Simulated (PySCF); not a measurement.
# Run report: C₃H₈AlBr, excited-state calculation

- system: C₃H₈AlBr
- method: TDDFT PBE0/cc-pVDZ, vertical, gas phase, core orbitals frozen in the response (PySCF 2.14.0)

The geometry comes from this level: GFN2-xTB. It belongs to a series of runs on one base structure; here: PBE0/cc-pVDZ; 6 states.

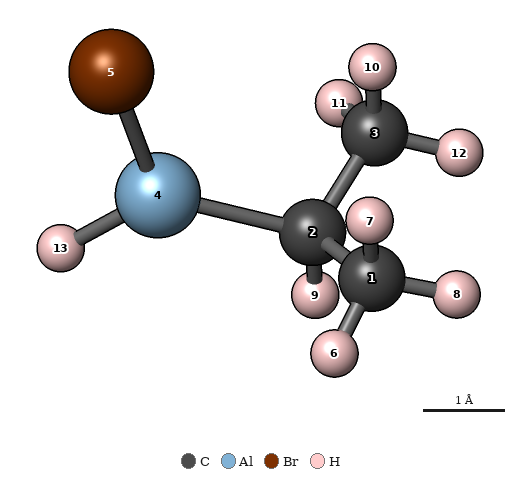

Figure 1. The structure as given in the input (ball-and-stick view, seen at a tilt; atoms are numbered from 1 in the order of the input). Sticks mark near contacts.

**Key numbers**

| quantity | value |
| --- | --- |
| outcome | converged |
| total energy | −2935.189069 hartree |
| HOMO | −7.38 eV |
| LUMO | −1.29 eV |
| dipole moment | 1.79 D |
| mean polarisability | 73.06 a.u. |
| lowest singlet excitation | 4.70 eV |
| hardware | 1 CPU thread, shared host |
| wall time | 14 s |
| peak memory | 0.58 GiB |

**Notes**

Settings chosen away from the usual ones: PBE0/cc-pVDZ; 6 states. Spin–orbit coupling is left out, which matters for the heavy atoms.

**Input**
```
{"job": {"kind": "uv", "xc": "PBE0", "basis": "cc-pVDZ", "nstates": 6, "ntriplets": 5, "tda": false}, "charge": 0, "multiplicity": 1}
C     -0.265673    -0.716782    -1.265125
C     -0.311554    -0.335982     0.228206
C     -0.963760     1.053519     0.374035
Al     1.525076    -0.370088     1.049308
Br     3.212852     0.946941     0.341150
H      0.100513    -1.736279    -1.395290
H      0.395862    -0.044592    -1.815428
H     -1.258245    -0.649004    -1.712637
H     -0.965940    -1.064259     0.736099
H     -0.341215     1.823082    -0.086959
H     -1.099211     1.310499     1.425713
H     -1.939513     1.076756    -0.113331
H      1.906420    -1.293325     2.216531
```

The first line tells a small driver script what to run in PySCF; the rest is the geometry in Å.

Launched with:
```bash
OMP_NUM_THREADS=1 python <driver script> task.json out
```

**What the program printed**
```
coarse grid: 49000 points
cycle   1  E = -2935.1415249656  dE = -8.414e-01  |g| = 3.931e-01  |ddm| = 6.245e+00
cycle   2  E = -2935.1260971198  dE =  1.543e-02  |g| = 4.689e-01  |ddm| = 1.996e+00
cycle   3  E = -2935.1885795688  dE = -6.248e-02  |g| = 3.938e-02  |ddm| = 9.851e-01
cycle   4  E = -2935.1889297500  dE = -3.502e-04  |g| = 2.021e-02  |ddm| = 1.145e-01
cycle   5  E = -2935.1890369981  dE = -1.072e-04  |g| = 3.551e-03  |ddm| = 4.457e-02
cycle   6  E = -2935.1890406659  dE = -3.668e-06  |g| = 6.466e-04  |ddm| = 8.060e-03
final grid: 101568 points
cycle   7  E = -2935.1890688155  dE = -4.791e-08  |g| = 5.953e-04  |ddm| = 3.385e-03
cycle   8  E = -2935.1890687960  dE =  1.948e-08  |g| = 6.638e-04  |ddm| = 2.453e-03
cycle   9  E = -2935.1890689138  dE = -1.177e-07  |g| = 7.062e-05  |ddm| = 1.257e-03
cycle  10  E = -2935.1890689151  dE = -1.324e-09  |g| = 1.099e-05  |ddm| = 1.579e-04
cycle  11  E = -2935.1890689151  dE = -1.637e-11  |g| = 1.916e-06  |ddm| = 2.276e-05
```

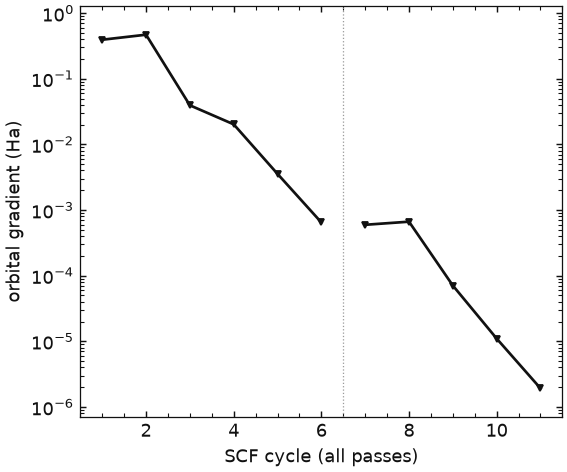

Figure 2. Convergence of the self-consistent field: orbital gradient against the SCF cycle. The dotted line marks the change from a coarse to the final integration grid. The first 6 cycles use a coarse grid, the final grid takes over at cycle 7, and the field converges after 11 cycles in all.

```
converged SCF energy = -2935.1890689151

Static polarisability (au): isotropic 73.056, principal 63.381 69.549 86.237

Singlet excitations
state   eV       nm        f      main configurations
  1   4.6976    263.9   0.00125   H->L 0.99
  2   5.8591    211.6   0.00396   H-1->L 0.99
  3   6.2912    197.1   0.03522   H-2->L 0.92
  4   6.5337    189.8   0.00459   H-3->L 0.96
  5   6.5818    188.4   0.11550   H->L+1 0.90
  6   7.0490    175.9   0.00074   H-4->L 0.99

Triplet excitations (Tamm-Dancoff, eV): 4.3630 5.6053 5.6135 5.7046 6.1022
```

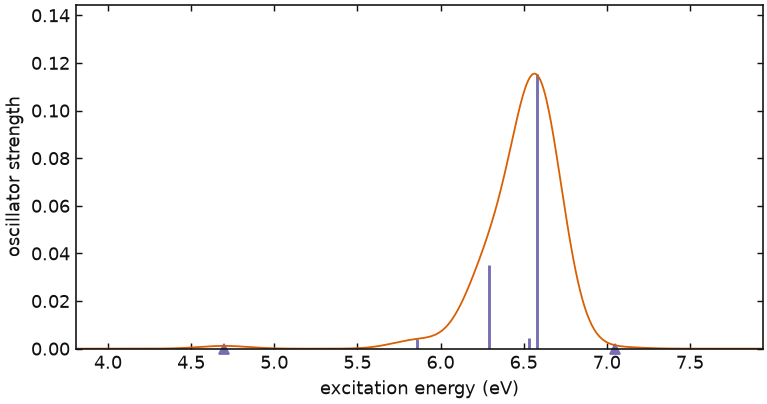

Figure 3. Computed excitations as sticks (degenerate states added up, dark ones marked on the axis), with a Gaussian envelope of 0.35 eV full width at half maximum, scaled to the tallest. Of the 6 states the lowest lies at 4.70 eV (f = 0.001); the strongest line is at 6.58 eV, or 188 nm (f = 0.116).

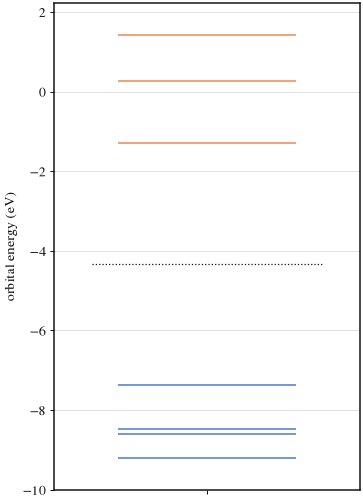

Figure 4. Orbital energies near the frontier; the dotted line parts filled from empty levels, and levels within 0.02 eV of each other stand side by side. Highest filled −7.38 eV, lowest empty −1.29 eV, 6.09 eV apart.

Hardware used: one thread of Arm Neoverse V2. The machine was shared with other jobs.
